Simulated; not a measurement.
# C3H10BNO: molecular dynamics, part 2 of 2

Purpose: to follow the molecule's vibrations and see whether its bonds hold. The start is relaxed first. Runs: 150 steps of 0.25 fs under a Langevin thermostat at 300 K; 150 steps of 0.5 fs at constant energy (fourth-order Milne integrator), with velocities drawn for 400 K. SMILES of the start: BNC(C)(C)O.

RKS B3LYP/6-31G.

## 8. Run 2

150 steps of 0.5 fs at constant energy (fourth-order milne integrator), with velocities drawn for 400 K, starting from the last frame of an earlier run, with new velocities.

Input file input.yaml:

```yaml
crystal:
  periodic: [false, false, false]
  atoms:
    - { symbol: B, position_ang: [0.24843, -1.386358, 1.763967] }
    - { symbol: "N", position_ang: [0.214777, -0.117941, 1.156733] }
    - { symbol: C, position_ang: [-0.181097, 0.097136, -0.228937] }
    - { symbol: C, position_ang: [0.699983, -0.591274, -1.253393] }
    - { symbol: C, position_ang: [-0.266884, 1.597085, -0.485347] }
    - { symbol: O, position_ang: [-1.530792, -0.498964, -0.44329] }
    - { symbol: H, position_ang: [-0.189687, -2.300654, 1.146566] }
    - { symbol: H, position_ang: [0.563114, -1.631608, 2.894156] }
    - { symbol: H, position_ang: [0.555531, 0.67219, 1.692189] }
    - { symbol: H, position_ang: [1.459657, 0.067877, -1.65954] }
    - { symbol: H, position_ang: [-0.009688, -0.903517, -2.053698] }
    - { symbol: H, position_ang: [1.206816, -1.442528, -0.771504] }
    - { symbol: H, position_ang: [0.717002, 2.08337, -0.364462] }
    - { symbol: H, position_ang: [-0.746238, 1.740806, -1.442827] }
    - { symbol: H, position_ang: [-0.889443, 2.087077, 0.252079] }
    - { symbol: H, position_ang: [-2.101187, -0.10954, 0.238266] }
basis:
  gaussian: { orbitals: "6-31G" }
hamiltonian:
  xc: b3lyp
md:
  timestep: 0.5
  n_steps: 150
  ensemble: nve_milne
  temperature: 400.0
  initial_velocities: maxwell_boltzmann
  seed: 377842
```

Started as:

```sh
dft run input.yaml --threads 1 --pin off --max-ram 2048MiB --backend cpu --events-out ev --progress --plain --runs-dir out
```

Output (excerpt; [...] marks lines left out):

```text
Warning: RAYON_NUM_THREADS=1 ignored (pool sized by the plan → 1); use --threads N
[...]
Functional definition: B3LYP
[...]
1125 factors; integrals over basis functions are off by at most 2.2e-4 eV
[...]
mean field -7486.09888823 eV, -275.1090598825 hartree, gradient 4.3e-5 eV, S^2 0.000000; 0 other end points of the search recorded, 0 dependent functions left out
[...]
reference -7486.09911729 eV, -275.1090683003 hartree; 24, 24 occupied and 50, 50 virtual orbitals, 1125 factors
md step     0: t =     0.00 fs  T =   400.0 K  F+E_penalty+E_count = -7486.09888823 eV  E_kin = 0.723856 eV  conserved = -7485.37503224 eV  (24 SCF iters)
[...]
md step    18: t =     9.00 fs  T =   281.1 K  F+E_penalty+E_count = -7485.88370210 eV  E_kin = 0.508709 eV  conserved = -7485.37499333 eV  (25 SCF iters)
[...]
md step    36: t =    18.00 fs  T =   202.8 K  F+E_penalty+E_count = -7485.74185341 eV  E_kin = 0.366912 eV  conserved = -7485.37494096 eV  (29 SCF iters)
[...]
md step    54: t =    27.00 fs  T =   266.1 K  F+E_penalty+E_count = -7485.85647608 eV  E_kin = 0.481560 eV  conserved = -7485.37491623 eV  (25 SCF iters)
[...]
md step    72: t =    36.00 fs  T =   241.9 K  F+E_penalty+E_count = -7485.81260488 eV  E_kin = 0.437683 eV  conserved = -7485.37492147 eV  (30 SCF iters)
md step    73: t =    36.50 fs  T =   256.2 K  F+E_penalty+E_count = -7485.83861025 eV  E_kin = 0.463652 eV  conserved = -7485.37495810 eV  (31 SCF iters)
```

## 9. More of the same log: dynamics from the last frame of an earlier run

The log, continued (excerpt; [...] marks lines left out):

```text
md step    74: t =    37.00 fs  T =   267.9 K  F+E_penalty+E_count = -7485.85970168 eV  E_kin = 0.484762 eV  conserved = -7485.37493954 eV  (28 SCF iters)
[...]
md step    93: t =    46.50 fs  T =   348.2 K  F+E_penalty+E_count = -7486.00504271 eV  E_kin = 0.630121 eV  conserved = -7485.37492141 eV  (24 SCF iters)
[...]
md step   112: t =    56.00 fs  T =   210.3 K  F+E_penalty+E_count = -7485.75545450 eV  E_kin = 0.380540 eV  conserved = -7485.37491427 eV  (25 SCF iters)
[...]
md step   131: t =    65.50 fs  T =   271.6 K  F+E_penalty+E_count = -7485.86648431 eV  E_kin = 0.491499 eV  conserved = -7485.37498518 eV  (30 SCF iters)
[...]
md step   149: t =    74.50 fs  T =   317.1 K  F+E_penalty+E_count = -7485.94885014 eV  E_kin = 0.573858 eV  conserved = -7485.37499222 eV  (28 SCF iters)
[...]
Atom 6 at     0.160579    -2.335490     1.151509 Å, force    -0.099058    -0.981948    -0.636245 eV/Å
Atom 7 at     0.689944    -1.494551     2.878330 Å, force     0.383442     0.103483     1.151796 eV/Å
Atom 8 at     0.290207     0.703881     1.716354 Å, force    -0.084763    -0.119126    -0.084615 eV/Å
Atom 9 at     0.634536    -0.030096    -2.195029 Å, force    -0.013005    -0.035597    -0.792239 eV/Å
Atom 10 at     0.402096    -1.638872    -1.328109 Å, force    -0.127167     0.528969    -0.612249 eV/Å
Atom 11 at     1.686244    -0.618511    -0.869715 Å, force     0.505326     0.554876    -0.016235 eV/Å
Atom 12 at     0.889129     2.054141    -0.307448 Å, force    -0.663009    -0.757115     0.472783 eV/Å
Atom 13 at    -0.381021     1.805127    -1.456698 Å, force    -0.258447     0.268954    -0.491806 eV/Å
Atom 14 at    -0.888618     2.110666     0.170752 Å, force     0.191514     0.399909     0.356615 eV/Å
Atom 15 at    -2.182138    -0.051383     0.136414 Å, force    -0.298251    -0.331390    -0.202949 eV/Å
Dipole moment:     0.080215     0.641727     0.049938 e Å
```

Run time: 13 min. Hardware: 1 thread of Arm Neoverse V1, shared host; peak memory 0.17 GiB.

## 10. Frames and traces

The trajectory, every 6 steps (energies from step 0):

| time (fs) | T (K) | potential energy change (meV/atom) | total energy change (meV/atom) |
| --- | --- | --- | --- |
| 0.0 | 400 | 0.0 | 0.00 |
| 3.0 | 263 | 15.5 | 0.01 |
| 6.0 | 282 | 13.4 | 0.01 |
| 9.0 | 281 | 13.4 | 0.00 |
| 12.0 | 298 | 11.5 | 0.00 |
| 15.0 | 277 | 13.9 | 0.01 |
| 18.0 | 203 | 22.3 | 0.01 |
| 21.0 | 218 | 20.6 | 0.00 |
| 24.0 | 198 | 22.8 | 0.01 |
| 27.0 | 266 | 15.2 | 0.01 |
| 30.0 | 237 | 18.4 | 0.00 |
| 33.0 | 255 | 16.4 | 0.01 |
| 36.0 | 242 | 17.9 | 0.01 |
| 39.0 | 259 | 15.9 | 0.01 |
| 42.0 | 298 | 11.5 | 0.01 |
| 45.0 | 306 | 10.6 | 0.01 |
| 48.0 | 322 | 8.8 | 0.01 |
| 51.0 | 283 | 13.3 | 0.00 |
| 54.0 | 231 | 19.1 | 0.00 |
| 57.0 | 239 | 18.2 | 0.01 |
| 60.0 | 242 | 17.9 | 0.01 |
| 63.0 | 296 | 11.8 | 0.00 |
| 66.0 | 255 | 16.4 | 0.01 |
| 69.0 | 256 | 16.2 | 0.00 |
| 72.0 | 262 | 15.6 | 0.00 |
| 75.0 | 325 | 8.5 | 0.01 |

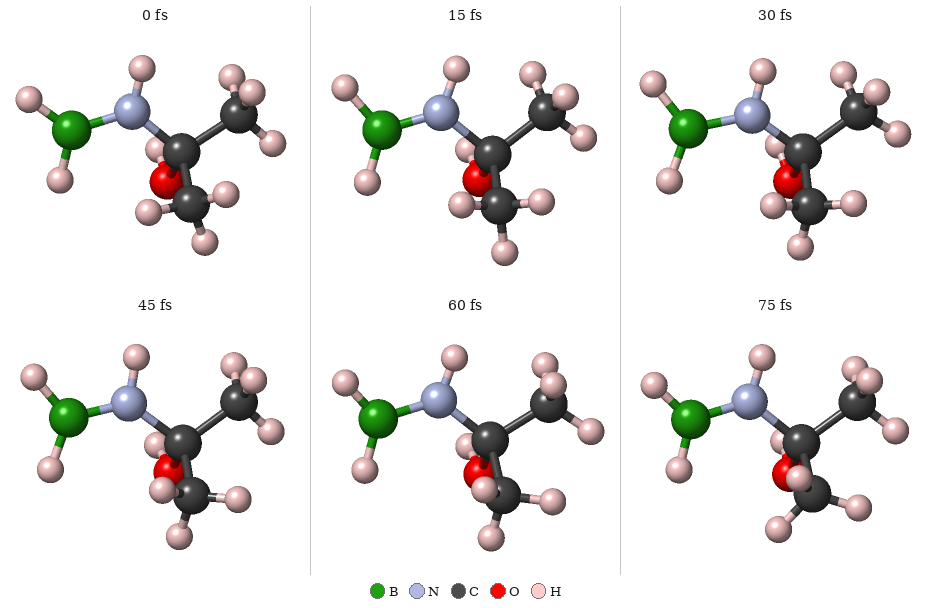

The system at six times, viewed from a chosen angle. Sticks join atoms within a bonding distance in each frame.

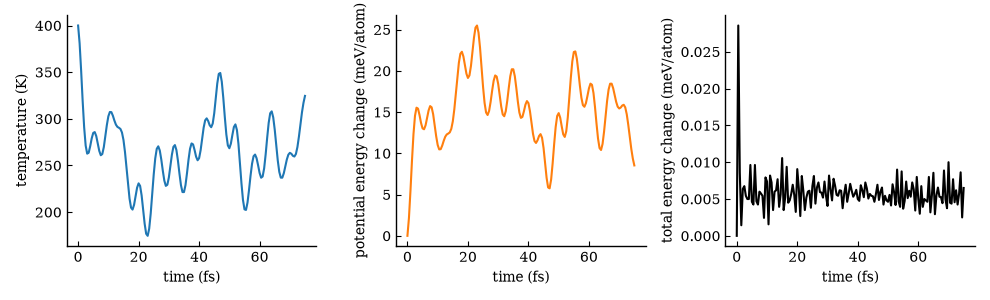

Traces against time; each panel has its own scale.

## 11. Snapshots as a file

Extended XYZ, with forces in eV/Å:

```xyz
16
time_fs=12.5 T=294 dE=0.1923
B     0.231   -1.385    1.774    0.273    0.318    0.264
N     0.264   -0.148    1.147   -0.813   -0.029   -1.492
C    -0.201    0.089   -0.266    0.038   -0.409    0.228
C     0.735   -0.642   -1.265   -0.548   -0.676   -0.941
C    -0.316    1.594   -0.421    1.712    0.143   -0.003
O    -1.546   -0.429   -0.448   -0.741   -0.387    0.403
H     0.011   -2.316    1.081   -0.048   -0.414    0.185
H     0.450   -1.371    2.941    0.035   -0.399    0.203
H     0.383    0.737    1.589    0.370    0.407    0.918
H     1.387    0.055   -1.786    0.187    0.337   -0.009
H     0.263   -1.280   -2.083   -0.113    1.027    1.189
H     1.360   -1.324   -0.706    0.274   -0.216    0.169
H     0.680    2.079   -0.510   -0.329   -0.097    0.709
H    -0.756    1.830   -1.349   -1.089    0.228   -1.184
H    -0.912    1.972    0.409    0.025    0.450    0.006
H    -2.161   -0.083    0.265    0.767   -0.282   -0.643
16
time_fs=25.0 T=240 dE=0.2888
B     0.237   -1.403    1.808    0.552    0.912   -0.066
N     0.265   -0.160    1.102   -0.598   -0.975    1.701
C    -0.204    0.082   -0.281    0.952    0.994    0.590
C     0.774   -0.673   -1.264   -2.587    0.586   -0.717
C    -0.321    1.639   -0.429    0.405   -0.361    1.151
O    -1.567   -0.413   -0.467    0.600   -0.694   -0.363
H     0.201   -2.477    1.356   -0.325   -0.421   -0.742
H     0.367   -1.360    2.985    0.105    0.216    0.331
H     0.394    0.634    1.750   -0.275   -0.109   -1.001
H     1.279    0.093   -1.861   -0.025   -0.340   -0.362
H     0.076   -1.335   -1.867    1.177    0.729    0.227
H     1.510   -1.270   -0.759    0.212   -0.296    0.460
H     0.654    2.135   -0.348    0.024   -0.035   -0.519
H    -0.899    1.924   -1.287    0.119    0.075   -0.870
H    -0.890    2.047    0.432    0.030   -0.383   -0.110
H    -2.094   -0.084    0.278   -0.367    0.102    0.289
16
time_fs=37.5 T=274 dE=0.2288
B     0.294   -1.411    1.856   -0.603    0.857   -0.686
N     0.202   -0.218    1.133    0.373    1.673   -0.144
C    -0.143    0.129   -0.267   -2.325   -1.083    0.217
C     0.692   -0.624   -1.270    1.415   -0.051   -1.066
C    -0.282    1.651   -0.427   -0.580   -0.459   -0.759
O    -1.556   -0.441   -0.492    0.952    0.309   -0.318
H     0.098   -2.382    1.262    0.068   -1.067   -0.210
H     0.413   -1.296    3.014    0.325   -0.205    0.590
H     0.318    0.670    1.608    0.143   -0.131    0.664
H     1.189   -0.052   -2.091   -0.288    0.344    0.848
H     0.127   -1.354   -1.842   -0.423   -0.308    0.447
H     1.481   -1.117   -0.695    0.073   -0.234   -0.397
H     0.666    2.169   -0.448    0.522    0.210    0.292
H    -0.747    1.828   -1.428    0.083   -0.017    0.851
H    -0.929    2.037    0.388    0.258    0.070   -0.500
H    -2.132   -0.138    0.237    0.007    0.092    0.170
16
time_fs=50.0 T=268 dE=0.2380
B     0.297   -1.422    1.846    0.387    1.246   -0.509
N     0.161   -0.164    1.199   -0.409   -1.594   -0.360
C    -0.248    0.097   -0.227    2.733    0.683    0.141
C     0.670   -0.602   -1.311    1.199    1.197    1.586
C    -0.223    1.623   -0.453   -1.594    0.333   -1.126
O    -1.495   -0.447   -0.524   -2.493   -0.309    0.898
H     0.164   -2.454    1.349   -0.372   -0.740   -0.811
H     0.705   -1.430    2.938    0.058    0.209    0.904
H     0.321    0.638    1.778    0.103    0.718   -0.019
H     0.942    0.183   -2.046   -0.076   -0.901   -0.024
H     0.062   -1.385   -1.658   -0.786   -0.979   -1.288
H     1.582   -1.103   -0.907   -0.468    0.781   -0.026
H     0.765    2.050   -0.362    0.457    0.094    0.088
H    -0.619    1.842   -1.503    0.608   -0.316    1.240
H    -0.916    2.154    0.230    0.273   -0.204   -0.012
H    -2.147   -0.197    0.191    0.380   -0.218   -0.681
16
time_fs=62.5 T=280 dE=0.2178
B     0.342   -1.416    1.825   -0.513    1.447   -0.610
N     0.111   -0.149    1.236    0.999    0.421   -0.358
C    -0.199    0.092   -0.195   -1.999   -0.192   -0.872
C     0.648   -0.581   -1.293    1.605    0.858    0.235
C    -0.187    1.602   -0.470    0.614    0.339    0.238
O    -1.547   -0.478   -0.531    0.937   -0.109   -0.412
H     0.063   -2.330    1.183   -0.060   -1.038   -0.455
H     0.751   -1.447    2.906    0.296   -0.143    0.953
H     0.368    0.729    1.724   -0.290   -0.862   -0.247
H     0.750    0.089   -2.152    0.059    0.456    0.114
H     0.164   -1.406   -1.759   -0.382   -1.309    0.411
H     1.688   -0.778   -0.960   -0.614   -0.293   -0.065
H     0.849    1.906   -0.234   -0.151    0.348   -0.408
H    -0.418    1.833   -1.537    0.072   -0.182    0.890
H    -0.825    2.186    0.207   -0.237   -0.181   -0.139
H    -2.236   -0.215    0.086   -0.336    0.441    0.722
16
time_fs=75.0 T=325 dE=0.1366
B     0.352   -1.393    1.783   -0.382    0.267   -0.366
N     0.118   -0.156    1.200   -0.030    0.151   -0.695
C    -0.267    0.087   -0.239    1.742   -0.061    0.392
C     0.682   -0.567   -1.271   -0.542   -1.751    1.784
C    -0.128    1.602   -0.424   -0.854    0.494   -0.766
O    -1.589   -0.491   -0.517    0.529    1.268    0.507
H     0.161   -2.336    1.151   -0.099   -0.982   -0.636
H     0.690   -1.495    2.878    0.383    0.103    1.152
H     0.290    0.704    1.716   -0.085   -0.119   -0.085
H     0.634   -0.030   -2.195   -0.013   -0.036   -0.792
H     0.402   -1.639   -1.328   -0.127    0.529   -0.612
H     1.686   -0.619   -0.870    0.505    0.555   -0.016
H     0.889    2.054   -0.307   -0.663   -0.757    0.473
H    -0.381    1.805   -1.457   -0.258    0.269   -0.492
H    -0.889    2.111    0.171    0.192    0.400    0.357
H    -2.182   -0.051    0.136   -0.298   -0.331   -0.203
```

Reading of run 2. The temperature starts at 400 K and averages 273 K in the second half, where it ranges from 202 to 349 K. The total energy strays from its start by at most 0.03 meV/atom, under 0.1 % of the mean kinetic energy, which is good for a step of 0.5 fs. The bonding pattern survives the run.

## 12. Outcome

This closing draws on all 2 parts.

```
                                 quantity                                    value
                  relaxation of the start                 14 moves, 1.529 eV lower
                            run 1: length                     150 steps of 0.25 fs
  run 1: temperature, first and last step                            281 and 191 K
          run 1: temperature, second half            mean 183 K, from 141 to 223 K
     run 1: potential energy, second half  +22 meV/atom from this run's first step
            run 1: bonds formed or broken                                        0
                            run 2: length                      150 steps of 0.5 fs
  run 2: temperature, first and last step                            400 and 325 K
          run 2: temperature, second half            mean 273 K, from 202 to 349 K
     run 2: potential energy, second half  +14 meV/atom from this run's first step
run 2: largest change of the total energy                            0.03 meV/atom
            run 2: bonds formed or broken                                        0
```

What this shows: Mean temperatures of the second halves: 183 K, 273 K. No bond formed or broke in any run. 75 fs on 16 atoms is far too short and small for converged averages. The nuclei move classically, without zero-point motion, which matters most for hydrogen. In so small a basis the energies are only a sketch.
